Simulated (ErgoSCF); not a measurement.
# BHCl2 (SMILES [H]B(Cl)Cl) at 5 levels

Aim: a comparison of 5 runs (HF/def2-SVP, B3LYP/6-31G, BLYP/3-21G, PBE0/def2-SVP, PBE0/def2-TZVP) of BHCl2. 

Program for the calculation: ErgoSCF 3.8.

### Step 1. Starting point

The species is BHCl2 (4 atoms), meant as a singlet with charge 0. As SMILES, `[H]B(Cl)Cl`. Geometry: relaxed at GFN2-xTB.

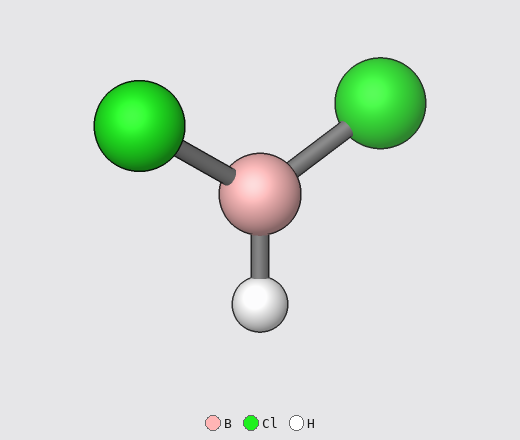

The structure, seen from a chosen angle (boron pink, chlorine green, hydrogen white).

### Step 2. A single-point energy at HF/def2-SVP (run 1)

Contents of run.inp:

```
# HF on BCl2H
set_nthreads("env")
molecule_inline Angstrom
B       -0.067270      -0.112350       0.001160
Cl       1.633390      -0.145760       0.012580
Cl      -0.893540       1.375320      -0.017490
H       -0.672580      -1.117210       0.003750
EOF
scf.output_mulliken_pop = 1
scf.max_number_of_iterations = 120
tmpdir = "."
basis = "def2-SVP"
scf.use_diagonalization = 1
run "HF"
```

The basis set def2-SVP is read from a file made from the Basis Set Exchange's data (not shown).

Run with:

```console
$ ergo run.inp
```

The program printed:

```text
[...]
INSC SCF_general constructor, number of basis functions: 55
[...]
INSC Energy   1 =       -516.21185272862
[...]
INDE E_LUMO =          0.09077949896
[...]
INSC Energy  17 =       -944.03262336239  ( diff     -0.000000000002274 )
[...]
RESC CONVERGED after  17 iterations.
RESC FINAL ENERGY:       -944.03262336239
[...]
INSC SCF: dipole_moment_x [atomic units] =      -0.11890799
INSC SCF: dipole_moment_y [atomic units] =      -0.20102765
INSC SCF: dipole_moment_z [atomic units] =       0.00163791
[...]
```

Wall time 8.1 s (1 thread of Arm Neoverse V2, shared host); peak memory 0.26 GiB.

### Step 3. A single-point energy at B3LYP/6-31G (run 2)

Contents of job.ego:

```
# B3LYP-G on BCl2H
set_nthreads(1)
molecule_inline
B   -0.12712188  -0.21231073   0.00219208
Cl   3.08665975  -0.27544648   0.02377275
Cl  -1.68854588   2.59897813  -0.03305131
H   -1.27099200  -2.11122092   0.00708647
EOF
scf.output_mulliken_pop = 1
spin_polarization = 0
tmpdir = "."
XC.sparse_mode = 0
scf.use_diagonalization = 1
scf.max_number_of_iterations = 120
XC.radint = 1e-11
XC.angint = 41
basis = "6-31G"
run "B3LYP-G"
```

The basis set 6-31G is read from a file made from the Basis Set Exchange's data (not shown).

Run with:

```console
$ ergo < job.ego
```

The program printed:

```text
[...]
INDF Weighted mixed functional:
[...]
INSC Energy   1 =       -674.65934460540
[...]
INDE E_LUMO =         -0.06635467766
[...]
INSC Energy  15 =       -945.86431768391  ( diff     -0.000000000002046 )
[...]
RESC CONVERGED after  15 iterations.
RESC FINAL ENERGY:       -945.86431768391
[...]
INSC SCF: dipole_moment_x [atomic units] =      -0.14098028
INSC SCF: dipole_moment_y [atomic units] =      -0.23725135
INSC SCF: dipole_moment_z [atomic units] =       0.00150829
[...]
```

Run time: 5.1 s. Hardware: 1 thread of Arm Neoverse V2, shared host; peak memory 0.26 GiB.

### Step 4. A single-point energy at BLYP/3-21G (run 3)

Contents of job.ego:

```
set_nthreads(1)
molecule_inline
B  -0.12712188 -0.21231073 0.00219208
Cl 3.08665975 -0.27544648 0.02377275
Cl -1.68854588 2.59897813 -0.03305131
H  -1.27099200 -2.11122092 0.00708647
EOF
XC.angint = 41
scf.use_diagonalization = 1
scf.max_number_of_iterations = 120
XC.sparse_mode = 0
XC.radint = 1e-11
tmpdir = "."
charge = 0
scf.output_mulliken_pop = 1
basis = "3-21G"
run "BLYP"
```

The basis set 3-21G is read from a file made from the Basis Set Exchange's data (not shown).

Run with:

```console
$ ergo job.ego
```

The program printed:

```text
[...]
INDF Weighted mixed functional:
[...]
INSC Energy   1 =       -683.99978345248
[...]
INDE E_LUMO =         -0.08863518991
[...]
INSC Energy  16 =       -941.29160439477  ( diff     -0.000000000000682 )
[...]
RESC CONVERGED after  16 iterations.
RESC FINAL ENERGY:       -941.29160439477
[...]
INSC SCF: dipole_moment_x [atomic units] =      -0.10896654
INSC SCF: dipole_moment_y [atomic units] =      -0.18395059
INSC SCF: dipole_moment_z [atomic units] =       0.00119438
[...]
```

It took 2.2 s on 1 thread of Arm Neoverse V2, shared host; peak memory 0.26 GiB.

Run 4 isn't shown in full; the table further down has it.

### Step 5. The energy at PBE0/def2-TZVP (run 5)

Contents of molecule.xyz:

```xyz
4
BCl2H
B     -0.067270    -0.112350     0.001160
Cl     1.633390    -0.145760     0.012580
Cl    -0.893540     1.375320    -0.017490
H     -0.672580    -1.117210     0.003750
```

Contents of input.ego:

```
set_nthreads(1)
basis = "def2-TZVP"
XC.radint = 1e-11
XC.sparse_mode = 0
tmpdir = "."
XC.angint = 41
spin_polarization = 0
scf.use_diagonalization = 1
scf.max_number_of_iterations = 120
scf.output_mulliken_pop = 1
molecule "molecule.xyz"
run "PBE0"
```

The basis set def2-TZVP is read from a file made from the Basis Set Exchange's data (not shown).

Run with:

```console
$ ergo < input.ego
```

The program printed:

```text
[...]
INDF Weighted mixed functional:
[...]
INSC Energy   1 =       -392.60301568438
[...]
INDE E_LUMO =         -0.05863075865
[...]
INSC Energy  17 =       -945.61788718504  ( diff     -0.000000000002501 )
[...]
RESC CONVERGED after  17 iterations.
RESC FINAL ENERGY:       -945.61788718504
[...]
INSC SCF: dipole_moment_x [atomic units] =      -0.07407136
INSC SCF: dipole_moment_y [atomic units] =      -0.12626984
INSC SCF: dipole_moment_z [atomic units] =       0.00095774
[...]
```

It took 2 min on 1 thread of Arm Neoverse V2, shared host; peak memory 0.28 GiB.

### Step 6. Overview of the runs

```
run           level  integration grid  radint  energy (Eh)  dipole moment (D)  wall time
  1     HF/def2-SVP                 –       –  -944.032623               0.59      8.1 s
  2     B3LYP/6-31G             Turbo   1e-11  -945.864318               0.70      5.1 s
  3      BLYP/3-21G             Turbo   1e-11  -941.291604               0.54      2.2 s
  4   PBE0/def2-SVP             Turbo   1e-11  -945.276034               0.29      9.9 s
  5  PBE0/def2-TZVP             Turbo   1e-11  -945.617887               0.37      2 min
```

### Step 7. Outcome

| quantity | value |
| --- | --- |
| run 5: total energy | -945.61789 Eh |
| run 5: dipole moment | 0.37 D |

In words: The dipole moment (its size) runs from 0.29 D (PBE0/def2-SVP) to 0.70 D (B3LYP/6-31G). The two ends differ in method and basis. Totals of different functionals can't be ranked against each other. All runs together took 2.5 min, the longest 2 min.
